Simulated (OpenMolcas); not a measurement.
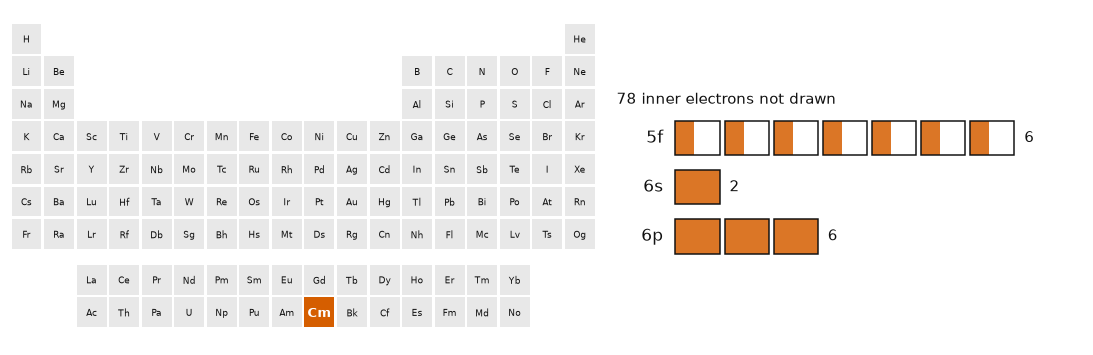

Left, the place of curium in the periodic table; right, the outer shells of the leading configuration of the lowest level: a box for each of the 2l + 1 orbitals, shaded by the share of the shell that is filled, with the electron count at the right.

# Multiconfigurational calculation for Cm⁴⁺ (part 1 of 2)

System: Cm⁴⁺, among 6 point charges of −1 e at 2.45 Å, octahedron (Oh), whose field is part of the energies.
Method: state-averaged CASSCF, active space 6 electrons in the shell 5f, basis ANO-RCC-VDZP, DKH2 scalar Hamiltonian, spin-orbit coupling by RASSI with atomic mean-field integrals (OpenMolcas).

**Input file**
```
&GATEWAY
Coord
1

Cm 0.0 0.0 0.0
Basis=ANO-RCC-VDZP
Group=XYZ
NoMove
AngMom=0.0 0.0 0.0
AMFI
XField
3 Angstrom 0
2.450000 0.000000 0.000000 -1.000000
0.000000 2.450000 0.000000 -1.000000
0.000000 0.000000 2.450000 -1.000000
&SEWARD
&RASSCF
FileOrb=start.orb
Symmetry=1
Spin=7
nActEl=6 0 0
Inactive=21 22
Ras2=0 7
CIRoot=7 7 1
SDav=7
CIMx=300
Iter=120 100
PrWF=0.3
OrbListing=Nothing
MaxOrb=0
>>> COPY $Project.JobIph JOB001
&RASSCF
FileOrb=start.orb
Symmetry=1
Spin=5
nActEl=6 0 0
Inactive=21 22
Ras2=0 7
CIRoot=140 140 1
SDav=140
CIMx=300
Iter=120 100
PrWF=0.3
OrbListing=Nothing
MaxOrb=0
CIOnly
>>> COPY $Project.JobIph JOB002
&RASSCF
FileOrb=start.orb
Symmetry=1
Spin=3
nActEl=6 0 0
Inactive=21 22
Ras2=0 7
CIRoot=162 162 1
SDav=588
CIMx=300
Iter=120 100
PrWF=0.3
OrbListing=Nothing
MaxOrb=0
CIOnly
>>> COPY $Project.JobIph JOB003
&RASSCF
FileOrb=start.orb
Symmetry=1
Spin=1
nActEl=6 0 0
Inactive=21 22
Ras2=0 7
CIRoot=162 162 1
SDav=490
CIMx=300
Iter=120 100
PrWF=0.3
OrbListing=Nothing
MaxOrb=0
CIOnly
>>> COPY $Project.JobIph JOB004
&RASSI
NrOfJobIphs=3 7 91 72
1 2 3 4 5 6 7
1 2 3 4 5 6 7 8 9 10 11 12 13 14 15 16 17 18 19 20 21 22 23 24 25 26 27
28 29 30 31 32 33 34 35 36 37 38 39 40 41 42 43 44 45 46 47 48 49 50 51
52 53 54 55 56 57 58 59 60 61 62 63 64 65 66 67 68 69 70 71 72 73 74 75
76 77 78 79 80 81 82 83 84 85 86 87 88 89 90 91
1 2 3 4 5 6 7 8 9 10 11 12 13 14 15 16 17 18 19 20 21 22 23 24 25 26 27
28 29 30 31 32 33 34 35 36 37 38 39 40 41 42 43 44 45 46 47 48 49 50 51
52 53 54 55 56 57 58 59 60 61 62 63 64 65 66 67 68 69 70 71 72
IphNames
JOB001
JOB002
JOB003
EJob
SpinOrbit
DIPRint=1.0
SOCoupling=1000.0
Subsets=2
Property=9
'ANGMOM' 1 'ANGMOM' 2 'ANGMOM' 3 'MLTPL  1' 1 'MLTPL  1' 2 'MLTPL  1' 3
'AMFI' 1 'AMFI' 2 'AMFI' 3
SOProperty=3
'ANGMOM' 1 'ANGMOM' 2 'ANGMOM' 3
```

The file start.orb holds starting orbitals from an earlier step. A driver script formed the levels outside the program, from RASSI's spin-orbit matrix and the active-space energies, averaged over the components of each term or state.

Command:
```bash
OMP_NUM_THREADS=1 MOLCAS_MEM=2252 MOLCAS_PROJECT=a pymolcas a.inp > a.log  # once for each step of the input, in one work folder
```

**The program's output (extracts)**
```
--- SEWARD ---
Basis set label: CM.ANO-RCC...8S7P5D3F1G.

      Electronic valence basis set:
      ------------------
      Associated Effective Charge  96.000000 au
      Associated Actual Charge     96.000000 au
      Nuclear Model: Point charge

      Shell  nPrim  nBasis  Cartesian Spherical Contaminant
         s      26       8        X
         p      23       7        X
         d      17       5                 X
         f      13       3                 X
         g       5       1                 X
                  Relativistic Douglas-Kroll-Hess integrals:
                    - DKH order of Hamiltonian: 2
                    - DKH order of Properties : 0
                  Atomic mean-field integrals
--- RASSCF ---
Wave function specifications:
      -----------------------------

      Number of closed shell electrons          86
      Number of electrons in active shells       6
      Max number of holes in RAS1 space          0
      Max nr of electrons in RAS3 space          0
      Number of inactive orbitals               43
      Number of active orbitals                  7
      Number of secondary orbitals              34
      Spin quantum number                      3.0
      State symmetry                             1
Orbital specifications:
      -----------------------

      Symmetry species                           1   2
                                                ag  au
      Frozen orbitals                            0   0
      Inactive orbitals                         21  22
      Active orbitals                            0   7
      RAS1 orbitals                              0   0
      RAS2 orbitals                              0   7
      RAS3 orbitals                              0   0
      Secondary orbitals                        21  13
      Deleted orbitals                           0   0
      Number of basis functions                 42  42
      Number of CSFs                             7
      Number of root(s) required                 7
      Iter CI   SX   CI       RASSCF       Energy    max ROT     max BLB   max BLB  Level Ln srch  Step   QN
          iter iter root      energy       change     param      element    value   shift minimum  type update
 Nr of preliminary CI iterations:   1
      Total energies have been shifted. Add               -31000.00 au
        1   1    6    0  -193.47135847    0.00E+00  -1.03E-01*  21  22 1  4.06E-01*  0.00   0.00    SX    NO
        2   1    7    0  -193.64865060   -1.77E-01*  6.19E-02   16  29 1  1.62E-01*  0.00   0.00    SX    NO
        3   1    6    0  -193.67207749   -2.34E-02*  4.05E-02   16  29 1 -8.92E-02*  0.00   0.00    SX    NO
        4   1    6    0  -193.68213411   -1.01E-02*  2.78E-02   16  29 1  6.12E-02*  0.00   0.00    SX    NO
        5   1    6    0  -193.68608926   -3.96E-03*  1.07E-02   16  29 1 -4.19E-02*  0.00   0.59    LS   YES
        6   1    5    0  -193.68988014   -3.79E-03*  8.49E-04   24  37 2  1.93E-03*  0.00   1.06    QN   YES
        7   1    4    0  -193.68989491   -1.48E-05* -1.85E-04   26  32 2  1.07E-04*  0.00   0.99    QN   YES
        8   1    4    0  -193.68989496   -5.46E-08*  5.07E-05   26  32 2 -4.18E-05   0.00   0.76    QN   YES
        9   1    3    0  -193.68989497   -8.85E-09  -4.19E-06   22  26 2  4.62E-06   0.00   1.03    QN   YES
      Convergence after  9 iterations
       10   1    3    0  -193.68989497   -1.13E-10  -4.19E-06   22  26 2  1.08E-06   0.00   1.03    QN   YES
      Natural orbitals and occupation numbers for root  1
      sym 2:   1.000000   1.000000   0.000000   1.000000   1.000000   1.000000   1.000000
      Natural orbitals and occupation numbers for root  2
      sym 2:   0.000000   1.000000   1.000000   1.000000   1.000000   1.000000   1.000000
      Natural orbitals and occupation numbers for root  3
      sym 2:   1.000000   1.000000   1.000000   1.000000   1.000000   1.000000   0.000000
::    RASSCF root number  1 Total energy: -31193.69105420
::    RASSCF root number  2 Total energy: -31193.69105420
::    RASSCF root number  3 Total energy: -31193.69105420
::    RASSCF root number  4 Total energy: -31193.68940022
::    RASSCF root number  5 Total energy: -31193.68940022
::    RASSCF root number  6 Total energy: -31193.68940022
::    RASSCF root number  7 Total energy: -31193.68790154
--- RASSCF ---
Wave function specifications:
      -----------------------------

      Number of closed shell electrons          86
      Number of electrons in active shells       6
      Max number of holes in RAS1 space          0
      Max nr of electrons in RAS3 space          0
      Number of inactive orbitals               43
      Number of active orbitals                  7
      Number of secondary orbitals              34
      Spin quantum number                      2.0
      State symmetry                             1
Orbital specifications:
      -----------------------

      Symmetry species                           1   2
                                                ag  au
      Frozen orbitals                            0   0
      Inactive orbitals                         21  22
      Active orbitals                            0   7
      RAS1 orbitals                              0   0
      RAS2 orbitals                              0   7
      RAS3 orbitals                              0   0
      Secondary orbitals                        21  13
      Deleted orbitals                           0   0
      Number of basis functions                 42  42
      Number of CSFs                           140
      Number of root(s) required               140
      Iter CI   SX   CI       RASSCF       Energy    max ROT     max BLB   max BLB  Level Ln srch  Step   QN
          iter iter root      energy       change     param      element    value   shift minimum  type update
 Nr of preliminary CI iterations:   1
        1   1    0    0-31193.51267967    0.00E+00   0.00E+00   24  37 2 -1.25E-02*  0.00   0.00    SX    NO
      Natural orbitals and occupation numbers for root  1
      sym 2:   0.761245   0.903409   0.760519   0.899930   0.834678   0.919295   0.920924
      Natural orbitals and occupation numbers for root  2
      sym 2:   0.901207   0.905520   0.759628   0.835052   0.920069   0.917126   0.761398
      Natural orbitals and occupation numbers for root  3
      sym 2:   0.759882   0.901729   0.906628   0.918738   0.916894   0.835745   0.760384
::    RASSCF root number  1 Total energy: -31193.59877841
::    RASSCF root number  2 Total energy: -31193.59877841
::    RASSCF root number  3 Total energy: -31193.59877841
::    RASSCF root number  4 Total energy: -31193.59805208
::    RASSCF root number  5 Total energy: -31193.59805208
::    RASSCF root number  6 Total energy: -31193.58885696
::    RASSCF root number  7 Total energy: -31193.58885696
::    RASSCF root number  8 Total energy: -31193.58885696
::    RASSCF root number  9 Total energy: -31193.58868881
::    RASSCF root number 10 Total energy: -31193.58868881
::    RASSCF root number 11 Total energy: -31193.58819001
::    RASSCF root number 12 Total energy: -31193.58819001
::    RASSCF root number 13 Total energy: -31193.58819001
::    RASSCF root number 14 Total energy: -31193.58748163
::    RASSCF root number 15 Total energy: -31193.58748163
::    RASSCF root number 16 Total energy: -31193.58748163
::    RASSCF root number 17 Total energy: -31193.58598073
::    RASSCF root number 18 Total energy: -31193.58598073
::    RASSCF root number 19 Total energy: -31193.58591153
::    RASSCF root number 20 Total energy: -31193.58591153
::    RASSCF root number 21 Total energy: -31193.58591153
::    RASSCF root number 22 Total energy: -31193.58579742
::    RASSCF root number 23 Total energy: -31193.58276251
::    RASSCF root number 24 Total energy: -31193.58248414
::    RASSCF root number 25 Total energy: -31193.58248414
::    RASSCF root number 26 Total energy: -31193.58248414
::    RASSCF root number 27 Total energy: -31193.58226459
::    RASSCF root number 28 Total energy: -31193.58226459
::    RASSCF root number 29 Total energy: -31193.58127698
::    RASSCF root number 30 Total energy: -31193.58127698
--- RASSCF ---
Wave function specifications:
      -----------------------------

      Number of closed shell electrons          86
      Number of electrons in active shells       6
      Max number of holes in RAS1 space          0
      Max nr of electrons in RAS3 space          0
      Number of inactive orbitals               43
      Number of active orbitals                  7
      Number of secondary orbitals              34
      Spin quantum number                      1.0
      State symmetry                             1
Orbital specifications:
      -----------------------

      Symmetry species                           1   2
                                                ag  au
      Frozen orbitals                            0   0
      Inactive orbitals                         21  22
      Active orbitals                            0   7
      RAS1 orbitals                              0   0
      RAS2 orbitals                              0   7
      RAS3 orbitals                              0   0
      Secondary orbitals                        21  13
      Deleted orbitals                           0   0
      Number of basis functions                 42  42
      Number of CSFs                           588
      Number of root(s) required               162
      Iter CI   SX   CI       RASSCF       Energy    max ROT     max BLB   max BLB  Level Ln srch  Step   QN
          iter iter root      energy       change     param      element    value   shift minimum  type update
 Nr of preliminary CI iterations:   1
        1   1    0    0-31193.50316887    0.00E+00   0.00E+00   24  37 2 -1.49E-02*  0.00   0.00    SX    NO
      Natural orbitals and occupation numbers for root  1
      sym 2:   0.817210   0.858641   0.826599   0.884392   0.894098   0.883518   0.835543
      Natural orbitals and occupation numbers for root  2
      sym 2:   0.837837   0.857411   0.824803   0.884770   0.883662   0.893546   0.817971
      Natural orbitals and occupation numbers for root  3
      sym 2:   0.817716   0.858099   0.825441   0.883725   0.893863   0.884409   0.836747
::    RASSCF root number  1 Total energy: -31193.52202512
::    RASSCF root number  2 Total energy: -31193.52202512
::    RASSCF root number  3 Total energy: -31193.52202512
::    RASSCF root number  4 Total energy: -31193.52076347
::    RASSCF root number  5 Total energy: -31193.52076347
::    RASSCF root number  6 Total energy: -31193.52076347
::    RASSCF root number  7 Total energy: -31193.52072755
::    RASSCF root number  8 Total energy: -31193.52072755
::    RASSCF root number  9 Total energy: -31193.52072755
::    RASSCF root number 10 Total energy: -31193.52060278
::    RASSCF root number 11 Total energy: -31193.52049716
::    RASSCF root number 12 Total energy: -31193.52049716
::    RASSCF root number 13 Total energy: -31193.52049716
::    RASSCF root number 14 Total energy: -31193.52047497
::    RASSCF root number 15 Total energy: -31193.52047497
::    RASSCF root number 16 Total energy: -31193.52045153
::    RASSCF root number 17 Total energy: -31193.52045153
::    RASSCF root number 18 Total energy: -31193.52045153
::    RASSCF root number 19 Total energy: -31193.52003180
::    RASSCF root number 20 Total energy: -31193.52003180
::    RASSCF root number 21 Total energy: -31193.52003180
::    RASSCF root number 22 Total energy: -31193.51996180
::    RASSCF root number 23 Total energy: -31193.51996180
::    RASSCF root number 24 Total energy: -31193.51990211
::    RASSCF root number 25 Total energy: -31193.51990211
::    RASSCF root number 26 Total energy: -31193.51990211
::    RASSCF root number 27 Total energy: -31193.51707743
::    RASSCF root number 28 Total energy: -31193.51697098
::    RASSCF root number 29 Total energy: -31193.51697098
::    RASSCF root number 30 Total energy: -31193.51697098
--- RASSCF ---
Wave function specifications:
      -----------------------------

      Number of closed shell electrons          86
      Number of electrons in active shells       6
      Max number of holes in RAS1 space          0
      Max nr of electrons in RAS3 space          0
      Number of inactive orbitals               43
      Number of active orbitals                  7
      Number of secondary orbitals              34
      Spin quantum number                      0.0
      State symmetry                             1
Orbital specifications:
      -----------------------

      Symmetry species                           1   2
                                                ag  au
      Frozen orbitals                            0   0
      Inactive orbitals                         21  22
      Active orbitals                            0   7
      RAS1 orbitals                              0   0
      RAS2 orbitals                              0   7
      RAS3 orbitals                              0   0
      Secondary orbitals                        21  13
      Deleted orbitals                           0   0
      Number of basis functions                 42  42
      Number of CSFs                           490
      Number of root(s) required               162
      Iter CI   SX   CI       RASSCF       Energy    max ROT     max BLB   max BLB  Level Ln srch  Step   QN
          iter iter root      energy       change     param      element    value   shift minimum  type update
 Nr of preliminary CI iterations:   1
        1   1    0    0-31193.46087641    0.00E+00   0.00E+00   24  37 2 -1.77E-02*  0.00   0.00    SX    NO
      Natural orbitals and occupation numbers for root  1
      sym 2:   0.408694   0.987079   0.555046   1.029093   1.049012   1.021671   0.949405
      Natural orbitals and occupation numbers for root  2
      sym 2:   0.720338   0.987079   0.866654   1.037474   1.017477   1.044870   0.326108
      Natural orbitals and occupation numbers for root  3
      sym 2:   0.941916   0.978306   0.010113   1.048817   1.049005   1.021611   0.950232
::    RASSCF root number  1 Total energy: -31193.48810314
::    RASSCF root number  2 Total energy: -31193.48810314
::    RASSCF root number  3 Total energy: -31193.48810298
::    RASSCF root number  4 Total energy: -31193.48810298
::    RASSCF root number  5 Total energy: -31193.48810298
::    RASSCF root number  6 Total energy: -31193.48810265
::    RASSCF root number  7 Total energy: -31193.48791380
::    RASSCF root number  8 Total energy: -31193.48712860
::    RASSCF root number  9 Total energy: -31193.48712860
::    RASSCF root number 10 Total energy: -31193.48712860
::    RASSCF root number 11 Total energy: -31193.48708812
::    RASSCF root number 12 Total energy: -31193.48708812
::    RASSCF root number 13 Total energy: -31193.48708812
::    RASSCF root number 14 Total energy: -31193.48665586
::    RASSCF root number 15 Total energy: -31193.48656955
::    RASSCF root number 16 Total energy: -31193.48656955
::    RASSCF root number 17 Total energy: -31193.48656955
::    RASSCF root number 18 Total energy: -31193.48653062
::    RASSCF root number 19 Total energy: -31193.48653062
::    RASSCF root number 20 Total energy: -31193.48636268
::    RASSCF root number 21 Total energy: -31193.48636268
::    RASSCF root number 22 Total energy: -31193.48636268
::    RASSCF root number 23 Total energy: -31193.48635190
::    RASSCF root number 24 Total energy: -31193.48635190
::    RASSCF root number 25 Total energy: -31193.48635190
::    RASSCF root number 26 Total energy: -31193.48631682
::    RASSCF root number 27 Total energy: -31193.48181845
::    RASSCF root number 28 Total energy: -31193.48181845
::    RASSCF root number 29 Total energy: -31193.48181845
::    RASSCF root number 30 Total energy: -31193.48170659
```

(Continued in part 2.) Outcome of the run: converged.

Timing: the OpenMolcas run behind this needed 1.7 min of wall time on one thread of Arm Neoverse V1. The host was shared, so the time is rough.
